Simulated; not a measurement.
**TiSb₄Rh: geometry relaxation**

System: TiSb₄Rh (P4/mmm, 6 atoms in the cell).
Method: DFT PBE, scalar-relativistic, plane waves, PAW, no spin polarisation.

The structure was made by a generator, so it may or may not be a known phase. Figures and captions count atoms from 1; the log counts them from 0 in places.

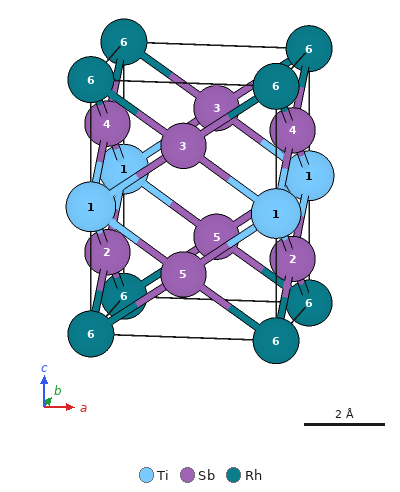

Figure 1. The input geometry (ball-and-stick view of the cell of the calculation, seen slightly off an axis; atoms are numbered from 1 in the order of the input). An atom can appear more than once, as a periodic image. Near neighbours in the periodic cell (some may lie outside the picture): Ti has 8 Sb at 2.88 Å; Sb has 2 Rh at 2.86 Å and 2 Ti at 2.88 Å; Rh has 8 Sb at 2.86 Å.

Input file:
```yaml
crystal:
  lattice:
    - [4.726133285, 0.0, 0.0]
    - [0.0, 4.726133285, 0.0]
    - [0.0, 0.0, 6.5277173872]
  atoms:
    - { symbol: Ti, position: [0.0, 0.0, 0.5] }
    - { symbol: Sb, position: [0.0, 0.5, 0.2472260097] }
    - { symbol: Sb, position: [0.5, 0.0, 0.7527739903] }
    - { symbol: Sb, position: [0.0, 0.5, 0.7527739903] }
    - { symbol: Sb, position: [0.5, 0.0, 0.2472260097] }
    - { symbol: Rh, position: [0.0, 0.0, 0.0] }
basis:
  ecutwfc: 420
kpoints:
  mp_grid: { grid: [8, 8, 6] }
hamiltonian:
  xc: pbe
scf:
  occupations: { method: gaussian, width: 0.1 }
output:
  forces: true
  stress: true
  eigenvalues: true
relax:
  adjacent_minimum: "off"
  f_tol: 0.01
  max_steps: 80
  cell: { stress_tol: 0.05 }
```

Launch command:
```bash
dft run input.yaml --threads 1 --pin off --max-ram 2560MiB --backend cpu --events-out ev --progress --plain --runs-dir out
```

The program's output:
```
Engine: dft, x86_64-unknown-linux-gnu
Pseudopotentials: kind: paw
Pseudopotential: Ti, paw, valence charge 12, recommended cutoff 420 eV (normal), Ti.paw
Pseudopotential: Sb, paw, valence charge 15, recommended cutoff 420 eV (normal), Sb.paw
Pseudopotential: Rh, paw, valence charge 17, recommended cutoff 420 eV (normal), Rh.paw
Functional definition: PBE
  parameter kappa = 0.804
  parameter beta = 0.06672455060314922
  exchange = pbe_x(kappa = kappa, mu = beta*pi^2/3)
  correlation = pbe_c(beta = beta)
Crystal: 6 atoms, lattice volume = 145.805 Å³
Basis set: ecut = 420 eV, 2813 PW (Γ), exchange–correlation on 64×64×90 points (8 copies of the dense FFT grid, shifted against one another)
Bands: 54, of which v1, the nominal top of the filled ones, is band 45 counted from 1 (44 counted from 0)
Symmetry: 16 space group operations
Space group: P4/mmm (ITA 123), of the structure as read, at distance tolerance 5.3e-5 Å
k-points: 60 of 384
Non-local potential: Ti, projectors of the file, l = 0: 3, l = 1: 2, l = 2: 3, l = 3: 1
Non-local potential: Sb, projectors of the file, l = 0: 2, l = 1: 2, l = 2: 2, l = 3: 2
Non-local potential: Rh, projectors of the file, l = 0: 3, l = 1: 2, l = 2: 2, l = 3: 1
PAW form: soft (Blöchl's): semilocal exchange-correlation on the pseudo side does not see the compensation charge
PAW one-centre angular grid: Ti, 590 points (default); XC on 64 Gauss nodes
PAW one-centre angular grid: Sb, 590 points (default); XC on 64 Gauss nodes
PAW one-centre angular grid: Rh, 590 points (default); XC on 64 Gauss nodes
Initial density: superposition of atomic densities (neutral atoms: chi_scale 0, normalization atom), corrected by the library's trained network
Initial wavefunctions: pseudopotential atomic-orbital guess
Functional: x = pbe(κ = 0.804, μ = 0.2195149727645171), c = pbe(β = 0.06672455060314922)
SCF iter   1: F=—  HF=-34840.364002 eV  |F-HF|=—  |Δ(HF+E_count)|=         —  Δρ=7.12e-3  dr2=3.75e-2  ethr=1.77e-3  ⟨swp⟩=6.7  Hψ=12001  notcnv=0
preconditioner: auto → LDOS  [metal: Δε(μ)=0.025 eV  Ē_g=6.215 eV  σ=0.100 eV  W_gap=0.14  n_scr=36 (ndim 8)  ℏωp=17.7 eV  f_vac=0.028  D(μ)=5.18/eV (n_scr^D=36)  β→1.0]
SCF iter   2: F=—  HF=-34840.360430 eV  |F-HF|=—  |Δ(HF+E_count)|=   3.57e-3  Δρ=2.71e-3  dr2=4.74e-3  ethr=4.22e-5  ⟨swp⟩=2.2  Hψ=6605  notcnv=0  defer=32
SCF iter   3: F=—  HF=-34840.359292 eV  |F-HF|=—  |Δ(HF+E_count)|=   1.14e-3  Δρ=8.18e-4  dr2=6.43e-4  ethr=5.32e-6  ⟨swp⟩=2.0  Hψ=5757  notcnv=0  defer=32
SCF iter   4: F=—  HF=-34840.359205 eV  |F-HF|=—  |Δ(HF+E_count)|=   8.72e-5  Δρ=2.41e-4  dr2=7.45e-5  ethr=7.23e-7  ⟨swp⟩=2.0  Hψ=5620  notcnv=0  defer=32
SCF iter   5: F=—  HF=-34840.359186 eV  |F-HF|=—  |Δ(HF+E_count)|=   1.84e-5  Δρ=4.92e-5  dr2=5.91e-6  ethr=8.37e-8  ⟨swp⟩=2.1  Hψ=5503  notcnv=0  defer=32
SCF iter   6: F=—  HF=-34840.359187 eV  |F-HF|=—  |Δ(HF+E_count)|=   1.04e-6  Δρ=1.44e-5  dr2=2.32e-7  ethr=6.64e-9  ⟨swp⟩=3.0  Hψ=5678  notcnv=0  defer=32
SCF iter   7: F=-34840.359188 eV  HF=-34840.359188 eV  |F-HF|=1.38e-10  |Δ(HF+E_count)|=   9.78e-8  Δρ=4.12e-6  dr2=2.59e-8  ethr=1.12e-10  ⟨swp⟩=9.3  Hψ=12641  notcnv=0
SCF 1 converged in 7 iterations: F = -34840.359188 eV  dr2 = 2.59e-8
  greatest PAW one-centre occupation: 1.000 electrons in one spin orbital (limit 2), on the Rh atom at site 5 (counted from 0), in its partial waves of l = 0
relax step   1: F+E_penalty+E_count = -34840.35918758 eV  Δ(F+E_penalty+E_count) = +0.000e0 eV  max|allowed force component| = 7.376e-3 eV/Å  Δτ_max = 0.0000 Å  P = +0.001 GPa  Ω = 145.805 Å³  (7 SCF iters, dr2 threshold 1.00e-7 eV, accepted)
Crystal: 6 atoms, lattice volume = 145.793 Å³
Basis set: ecut = 420 eV, 2861 PW (Γ), exchange–correlation on 64×64×90 points (8 copies of the dense FFT grid, shifted against one another)
Initial density: handed on by an earlier stage of this run
Initial wavefunctions: those handed on with the density
iter 1 solved again at ethr=1.09e-6 eV; its pass at ethr=3.10e-3 eV (dr2=9.70e-4 eV) is discarded
SCF iter   1: F=—  HF=-34840.360176 eV  |F-HF|=—  |Δ(HF+E_count)|=         —  Δρ=7.96e-4  dr2=8.59e-4  ethr=1.09e-6  ⟨swp⟩=2.1  Hψ=16339  notcnv=0
preconditioner: auto → LDOS  [metal: Δε(μ)=0.024 eV  Ē_g=6.203 eV  σ=0.100 eV  W_gap=0.13  n_scr=36 (ndim 8)  ℏωp=17.7 eV  f_vac=0.028  D(μ)=5.31/eV (n_scr^D=36)  β→1.0]
SCF iter   2: F=—  HF=-34840.360077 eV  |F-HF|=—  |Δ(HF+E_count)|=   9.91e-5  Δρ=2.45e-4  dr2=6.20e-5  ethr=9.65e-7  ⟨swp⟩=2.0  Hψ=3999  notcnv=0
SCF iter   3: F=—  HF=-34840.360045 eV  |F-HF|=—  |Δ(HF+E_count)|=   3.14e-5  Δρ=9.68e-5  dr2=1.42e-5  ethr=6.97e-8  ⟨swp⟩=2.1  Hψ=5909  notcnv=0
SCF iter   4: F=—  HF=-34840.360043 eV  |F-HF|=—  |Δ(HF+E_count)|=   1.98e-6  Δρ=2.59e-5  dr2=1.08e-6  ethr=1.59e-8  ⟨swp⟩=3.0  Hψ=6055  notcnv=0
SCF iter   5: F=-34840.360043 eV  HF=-34840.360043 eV  |F-HF|=4.18e-8  |Δ(HF+E_count)|=   1.20e-7  Δρ=7.60e-6  dr2=8.40e-8  ethr=2.70e-10  ⟨swp⟩=6.6  Hψ=12371  notcnv=0
SCF 2 converged in 5 iterations: F = -34840.360043 eV  dr2 = 8.40e-8
relax step   2: F+E_penalty+E_count = -34840.36004300 eV  Δ(F+E_penalty+E_count) = -8.554e-4 eV  max|allowed force component| = 9.274e-3 eV/Å  Δτ_max = 0.0023 Å  P = +0.005 GPa  Ω = 145.793 Å³  energy of the carried Pulay correction = -7.638e-6 eV  (5 SCF iters, dr2 threshold 2.40e-7 eV, accepted)
Crystal: 6 atoms, lattice volume = 145.804 Å³
Basis set: ecut = 420 eV, 2845 PW (Γ), exchange–correlation on 64×64×90 points (8 copies of the dense FFT grid, shifted against one another)
iter 1 solved again at ethr=1.13e-7 eV; its pass at ethr=3.10e-3 eV (dr2=1.01e-4 eV) is discarded
SCF iter   1: F=—  HF=-34840.360162 eV  |F-HF|=—  |Δ(HF+E_count)|=         —  Δρ=2.13e-4  dr2=1.01e-4  ethr=1.13e-7  ⟨swp⟩=2.9  Hψ=14294  notcnv=0
preconditioner: auto → LDOS  [metal: Δε(μ)=0.018 eV  Ē_g=6.202 eV  σ=0.100 eV  W_gap=0.10  n_scr=36 (ndim 8)  ℏωp=17.7 eV  f_vac=0.028  D(μ)=5.34/eV (n_scr^D=36)  β→1.0]
SCF iter   2: F=—  HF=-34840.360155 eV  |F-HF|=—  |Δ(HF+E_count)|=   7.45e-6  Δρ=5.65e-5  dr2=3.59e-6  ethr=1.13e-7  ⟨swp⟩=2.0  Hψ=3721  notcnv=0
SCF iter   3: F=—  HF=-34840.360135 eV  |F-HF|=—  |Δ(HF+E_count)|=   1.96e-5  Δρ=2.36e-5  dr2=6.95e-7  ethr=4.03e-9  ⟨swp⟩=2.0  Hψ=5926  notcnv=0
SCF iter   4: F=—  HF=-34840.360135 eV  |F-HF|=—  |Δ(HF+E_count)|=   1.28e-7  Δρ=4.97e-6  dr2=3.85e-8  ethr=7.81e-10  ⟨swp⟩=2.0  Hψ=5763  notcnv=0
SCF iter   5: F=-34840.360135 eV  HF=-34840.360135 eV  |F-HF|=2.30e-9  |Δ(HF+E_count)|=   3.14e-9  Δρ=1.35e-6  dr2=3.61e-9  ethr=1.76e-11  ⟨swp⟩=4.9  Hψ=10466  notcnv=0
SCF 3 converged in 5 iterations: F = -34840.360135 eV  dr2 = 3.61e-9
relax step   3: F+E_penalty+E_count = -34840.36013525 eV  Δ(F+E_penalty+E_count) = -9.225e-5 eV  max|allowed force component| = 2.082e-3 eV/Å  Δτ_max = 0.0015 Å  P = -0.003 GPa  Ω = 145.804 Å³  energy of the carried Pulay correction = -8.179e-6 eV  (5 SCF iters, dr2 threshold 1.56e-8 eV, accepted)
Initial wavefunctions: pseudopotential atomic-orbital guess (no wavefunctions were taken with the density)
iter 1 solved again at ethr=1.43e-7 eV; its pass at ethr=3.10e-3 eV (dr2=1.27e-4 eV) is discarded
SCF iter   1: F=—  HF=-34840.360102 eV  |F-HF|=—  |Δ(HF+E_count)|=         —  Δρ=5.27e-5  dr2=9.72e-8  ethr=1.43e-7  ⟨swp⟩=3.3  Hψ=19714  notcnv=0
preconditioner: auto → LDOS  [metal: Δε(μ)=0.020 eV  Ē_g=6.202 eV  σ=0.100 eV  W_gap=0.11  n_scr=36 (ndim 8)  ℏωp=17.7 eV  f_vac=0.028  D(μ)=5.33/eV (n_scr^D=36)  β→1.0]
SCF iter   2: F=—  HF=-34840.360133 eV  |F-HF|=—  |Δ(HF+E_count)|=   3.10e-5  Δρ=3.47e-6  dr2=7.58e-9  ethr=1.09e-10  ⟨swp⟩=2.7  Hψ=6210  notcnv=0
SCF iter   3: F=—  HF=-34840.360133 eV  |F-HF|=—  |Δ(HF+E_count)|=  5.17e-10  Δρ=2.15e-6  dr2=7.05e-9  ethr=8.51e-12  ⟨swp⟩=2.0  Hψ=5924  notcnv=0
SCF iter   4: F=—  HF=-34840.360133 eV  |F-HF|=—  |Δ(HF+E_count)|=  7.35e-10  Δρ=9.39e-7  dr2=1.18e-9  ethr=7.92e-12  ⟨swp⟩=2.5  Hψ=5013  notcnv=0
SCF iter   5: F=—  HF=-34840.360133 eV  |F-HF|=—  |Δ(HF+E_count)|=  1.60e-10  Δρ=2.45e-7  dr2=1.10e-10  ethr=1.33e-12  ⟨swp⟩=1.7  Hψ=3325  notcnv=0
SCF iter   6: F=-34840.360133 eV  HF=-34840.360133 eV  |F-HF|=1.46e-11  |Δ(HF+E_count)|=  2.18e-11  Δρ=4.67e-8  dr2=3.43e-12  ethr=1.00e-12  ⟨swp⟩=4.9  Hψ=10342  notcnv=0
SCF 4 converged in 6 iterations: F = -34840.360133 eV  dr2 = 3.43e-12
relax step   4: F+E_penalty+E_count = -34840.36013292 eV  Δ(F+E_penalty+E_count) = +2.331e-6 eV  max|allowed force component| = 2.086e-3 eV/Å  Δτ_max = 0.0000 Å  P = -0.003 GPa  Ω = 145.804 Å³  stress off target by 6.57e-3 GPa  SCF on the basis re-selected at this cell (its energy is not comparable with the rows above)  (6 SCF iters)
```

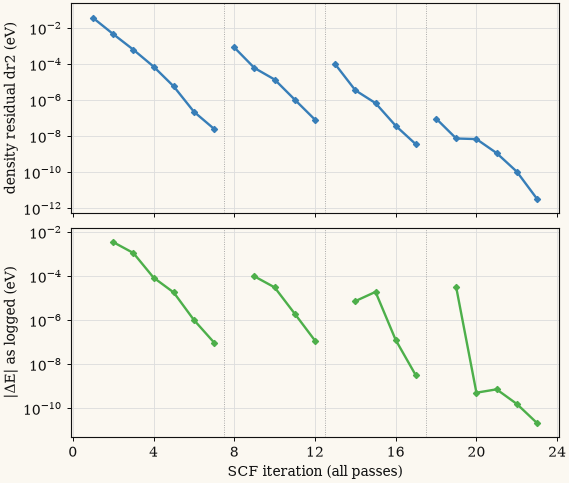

Figure 2. Convergence of the self-consistent field: density residual dr2 and size of the energy change against the SCF iteration. The dotted lines part the SCF passes of the relaxation: geometry steps, rejected trials and re-solves on a re-selected basis. The passes take 7, 5, 5 and 6 iterations.

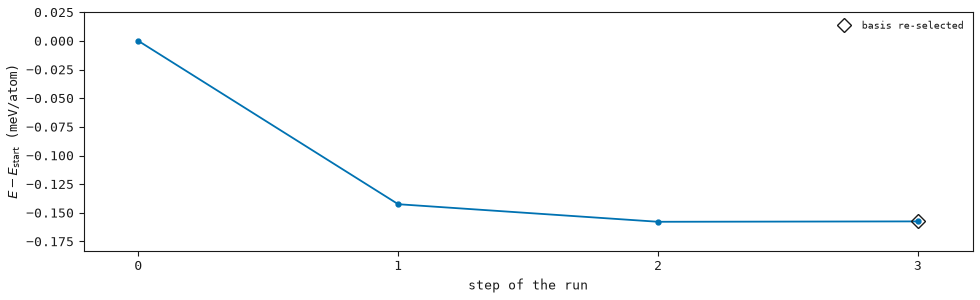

Figure 3. Progress of the relaxation, step by step (the first geometry is step 0 here and step 1 in the log). No atom moves by more than 0.005 Å relative to the cell. The space group stays P4/mmm (No. 123). After 2 geometry steps the energy has fallen by 0.2 meV per atom. Largest force component: 0.0074 eV/Å at the start, 0.0021 eV/Å at the end. Pressure: 0.00 GPa at the start and 0.00 GPa at the end. A last SCF at the same geometry on a re-selected plane-wave basis shifts the energy by +0.0 meV per atom. (Atoms are counted from 1 in the order of the input.)

```
basis re-selected at this cell: Δ(F+E_penalty+E_count) = +2.331e-6 eV, ΔP = +0.000 GPa vs the last step (what re-selecting the basis moved, of the pressure what is left beyond the Pulay correction that the steps carried, after the strain that the cell walked since its last selection, with what the two solves' SCF thresholds leave and, on support functions, any second-order correction that the steps lacked; it is no measure of the basis error at this ecutwfc). This SCF's stress stands 6.57e-3 GPa from its target on what of the cell is left free (relax.cell.stress_tol is 5.00e-2 GPa) and its largest allowed force component is 2.09e-3 eV/Å (relax.f_tol is 1.00e-2 eV/Å): within both
SCF converged after 6 iterations
Free energy (F): -34840.360133 eV
Harris-Foulkes:  -34840.360133 eV  (|F-HF|=1.46e-11)
Internal energy: -34840.333460 eV  (E = F + TS)
E sigma→0 (E₀):  -34840.346797 eV
Entropy (-TS):   -0.026673 eV (-4.445 meV/atom)
Fermi energy:    12.148113 eV
--- Per-component energies (eV) ---
  E_band       = -977.913757
  E_kinetic    = 1678.735468
  E_local      = -9689.493329  (includes V_loc(G=0)·N_el)
  E_nonlocal   = 1818.402889
  E_hartree    = 4213.769791
  E_xc         = -873.592558
  E_vxc        = -786.222518  (∫ρ·V_xc dr)
  E_paw        = -22940.420150  (= ΣΔE_a)
  E_vpaw       = -2426.876780  (= ΣTr[D̂ρ^β])
  E_aug_tail   = 0.000998  (compensation charges beyond the density's cutoff)
  E_ewald      = -9047.736571
  E_smearing   = -0.026673  (= −TS)
  E_closure    = -0.000000  (closes the sum)
  Σ components = -34840.360133   (vs F -34840.360133, Δ=0.00e0)
--- Forces (eV/Å), atoms counted from 1 ---
  atom   1  Ti    -0.00000000    -0.00000000     0.00000000
  atom   2  Sb     0.00000000     0.00000000    -0.00208563
  atom   3  Sb     0.00000000     0.00000000     0.00208563
  atom   4  Sb     0.00000000     0.00000000     0.00208563
  atom   5  Sb     0.00000000     0.00000000    -0.00208563
  atom   6  Rh     0.00000000    -0.00000000     0.00000000
  max |Σ_I F_I| component: 6.94e-18 eV/Å
--- Stress (GPa, compression-positive) ---
       -0.001674       0.000000       0.000000
        0.000000      -0.001674       0.000000
        0.000000       0.000000      -0.006572
  P = ⅓ Tr σ = -0.0033 GPa (-0.033 kbar)
--- Band table (eV; the first three rows and the last of 60) ---
  k-point 0: bands = ["-65.9258", "-45.0664", "-33.9465", "-33.8429", "-33.8429", "-21.4811", "-21.3228", "-21.3228", "-17.1381", "-17.1142", "-17.1101", "-17.0975", "-17.0930", "-17.0899", "-17.0899", "-17.0691", "-17.0631", "-17.0631", "-17.0523", "-17.0366", "-17.0366", "-17.0192", "-17.0183", "-17.0183", "-17.0083", "-16.9913", "-16.9895", "-16.9641", "-0.0530", "2.1084", "3.3446", "5.8920", "6.0870", "7.6936", "7.6936", "8.0094", "8.1557", "8.1557", "9.4133", "10.0849", "11.4603", "11.4603", "12.3210", "12.5099", "13.1795", "13.4951", "13.4951", "13.6603", "13.6603", "14.0033", "14.4476", "14.9048", "15.3945", "15.4797"]
  k-point 1: bands = ["-65.9258", "-45.0664", "-33.9465", "-33.8429", "-33.8429", "-21.4812", "-21.3228", "-21.3228", "-17.1335", "-17.1140", "-17.1104", "-17.0947", "-17.0928", "-17.0882", "-17.0882", "-17.0665", "-17.0649", "-17.0649", "-17.0537", "-17.0357", "-17.0357", "-17.0192", "-17.0192", "-17.0174", "-17.0137", "-16.9912", "-16.9897", "-16.9693", "0.0390", "1.8495", "3.4349", "5.4844", "6.5161", "7.6958", "7.6958", "8.1748", "8.1748", "8.5582", "9.4550", "10.0870", "11.4091", "11.4091", "12.2537", "12.5036", "12.8828", "13.1165", "13.2221", "13.2221", "13.8734", "13.8734", "14.6741", "14.8328", "15.4321", "15.6935"]
  k-point 2: bands = ["-65.9258", "-45.0664", "-33.9465", "-33.8429", "-33.8429", "-21.4814", "-21.3228", "-21.3228", "-17.1223", "-17.1132", "-17.1111", "-17.1000", "-17.0835", "-17.0835", "-17.0811", "-17.0696", "-17.0696", "-17.0585", "-17.0583", "-17.0334", "-17.0334", "-17.0276", "-17.0215", "-17.0215", "-17.0112", "-16.9909", "-16.9900", "-16.9827", "0.3088", "1.3059", "3.7013", "4.8021", "7.5309", "7.7007", "7.7007", "8.2135", "8.2135", "9.4639", "9.5948", "10.0912", "11.3200", "11.3200", "11.5597", "11.9921", "12.4910", "12.6705", "12.8486", "12.8486", "14.3499", "14.3499", "14.5437", "14.6779", "15.4793", "15.5803"]
  k-point 59: bands = ["-65.9258", "-45.0662", "-33.9462", "-33.8433", "-33.8433", "-21.4800", "-21.3229", "-21.3229", "-17.1013", "-17.1013", "-17.0954", "-17.0954", "-17.0892", "-17.0854", "-17.0639", "-17.0605", "-17.0582", "-17.0582", "-17.0559", "-17.0559", "-17.0449", "-17.0443", "-17.0240", "-17.0202", "-17.0078", "-17.0078", "-17.0015", "-17.0015", "2.5274", "2.5274", "2.6014", "2.6014", "6.1844", "6.4762", "7.2868", "7.6092", "9.3223", "9.3223", "9.5186", "10.0152", "10.2487", "10.2487", "11.0111", "11.6745", "12.3173", "12.9753", "12.9753", "13.1760", "14.3275", "14.3275", "16.2045", "16.2718", "16.2980", "16.9091"]
--- Relaxed structure (3 steps of the walk, 3 accepted, 1 SCFs on fresh bases) ---
  F+E_penalty+E_count = -34840.36013292 eV   max|allowed force component| = 2.086e-3 eV/Å   (the final SCF, on the basis selected at the relaxed cell)
  cell:  # Å, volume = 145.8037 Å³
    - [4.715494840552017, -4.323432685300231e-35, 0.0]
    - [-4.323432685300231e-35, 4.715494840552017, 0.0]
    - [0.0, 0.0, 6.55713118440597]
  atoms:
    - { symbol: Ti, position: [1.8637584830961183e-36, -6.632592466534228e-39, 0.5] }
    - { symbol: Sb, position: [1.8239629282969127e-36, 0.5, 0.24710504918848894] }
    - { symbol: Sb, position: [0.5, -6.035659144546146e-37, 0.7528949508115111] }
    - { symbol: Sb, position: [1.8239629282969127e-36, 0.5, 0.7528949508115111] }
    - { symbol: Sb, position: [0.5, 3.515274007263135e-37, 0.24710504918848894] }
    - { symbol: Rh, position: [2.142327366690556e-36, 5.903007295215464e-37, -3.875481916685702e-20] }
```

Trajectory as extended XYZ (Å, eV, eV/Å), 4 frames, from step=1 to step=4:
```
6
Lattice="4.7261 0.0000 0.0000 0.0000 4.7261 0.0000 0.0000 0.0000 6.5277" Properties=species:S:1:pos:R:3:forces:R:3 step=1 energy=-34840.35919 pressure_GPa=0.00
Ti    0.0000    0.0000    3.2639    0.0000   0.0000   0.0000
Sb    0.0000    2.3631    1.6138    0.0000   0.0000  -0.0074
Sb    2.3631    0.0000    4.9139    0.0000   0.0000   0.0074
Sb    0.0000    2.3631    4.9139    0.0000   0.0000   0.0074
Sb    2.3631    0.0000    1.6138    0.0000   0.0000  -0.0074
Rh    0.0000    0.0000    0.0000    0.0000   0.0000   0.0000
6
Lattice="4.7126 0.0000 0.0000 0.0000 4.7126 0.0000 0.0000 0.0000 6.5648" Properties=species:S:1:pos:R:3:forces:R:3 step=2 energy=-34840.36004 pressure_GPa=0.01
Ti    0.0000    0.0000    3.2824    0.0000   0.0000   0.0000
Sb    0.0000    2.3563    1.6206    0.0000   0.0000   0.0093
Sb    2.3563    0.0000    4.9441    0.0000   0.0000  -0.0093
Sb    0.0000    2.3563    4.9441    0.0000   0.0000  -0.0093
Sb    2.3563    0.0000    1.6206    0.0000   0.0000   0.0093
Rh    0.0000    0.0000    0.0000    0.0000   0.0000   0.0000
6
Lattice="4.7155 0.0000 0.0000 0.0000 4.7155 0.0000 0.0000 0.0000 6.5571" Properties=species:S:1:pos:R:3:forces:R:3 step=3 energy=-34840.36014 pressure_GPa=-0.00
Ti    0.0000    0.0000    3.2786    0.0000   0.0000   0.0000
Sb    0.0000    2.3577    1.6203    0.0000   0.0000  -0.0021
Sb    2.3577    0.0000    4.9368    0.0000   0.0000   0.0021
Sb    0.0000    2.3577    4.9368    0.0000   0.0000   0.0021
Sb    2.3577    0.0000    1.6203    0.0000   0.0000  -0.0021
Rh    0.0000    0.0000    0.0000    0.0000   0.0000   0.0000
6
Lattice="4.7155 0.0000 0.0000 0.0000 4.7155 0.0000 0.0000 0.0000 6.5571" Properties=species:S:1:pos:R:3:forces:R:3 step=4 energy=-34840.36013 pressure_GPa=-0.00
Ti    0.0000    0.0000    3.2786    0.0000   0.0000   0.0000
Sb    0.0000    2.3577    1.6203    0.0000   0.0000  -0.0021
Sb    2.3577    0.0000    4.9368    0.0000   0.0000   0.0021
Sb    0.0000    2.3577    4.9368    0.0000   0.0000   0.0021
Sb    2.3577    0.0000    1.6203    0.0000   0.0000  -0.0021
Rh    0.0000    0.0000    0.0000    0.0000   0.0000   0.0000
```

Key numbers:

| quantity | value |
| --- | --- |
| outcome | converged |
| space group (tolerance 0.01 Å) | P4/mmm (123) |
| electrons treated | 89 |
| free energy | −34840.3601 eV |
| Fermi energy | 12.148 eV |
| gap on the k-point mesh | none (metallic) |
| pressure | 0.00 GPa |
| final volume | 145.80 Å³ |
| largest force (length of the vector) at the end | 0.002 eV/Å |
| final cell | a = 4.715 Å, b = 4.715 Å, c = 6.557 Å, α = 90.00°, β = 90.00°, γ = 90.00° |
| hardware | 1 thread of Intel Xeon (Sapphire Rapids), 16 GiB of memory available, shared host |
| wall time | 88 s |
| peak memory | 0.69 GiB |
